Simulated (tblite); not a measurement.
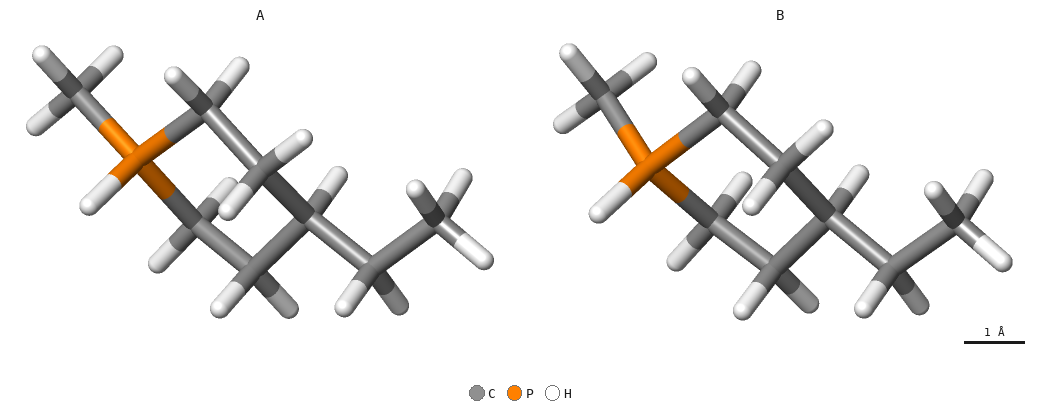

Two geometries of C8H18P (charge +1), drawn at one scale. One is the start of a relaxation, the other its converged end. A stick model, seen from a free direction.

Computed with GFN2-xTB geometry optimisation, gas phase (tblite 0.8.0). 

Question: Which of the two is the end point?

Answer: Structure A is the relaxed one. The largest moves after the best rigid fit, 0.27 Å, are those of H atoms. By element the largest moves are H 0.27 Å, P 0.23 Å, C 0.13 Å. Some distances before and after: H–P 1.413 → 1.381 Å, C–P 1.786 → 1.804 Å, C–C 1.550 → 1.535 Å, C–H 1.106 → 1.091 Å. Among the angles between lasting bonds that change: C–P–C 104.3° → 113.4°, C–P–C 104.5° → 113.2°, C–P–H 117.0° → 108.4°. Over 52 geometry steps the energy falls by 7.21 kcal/mol.
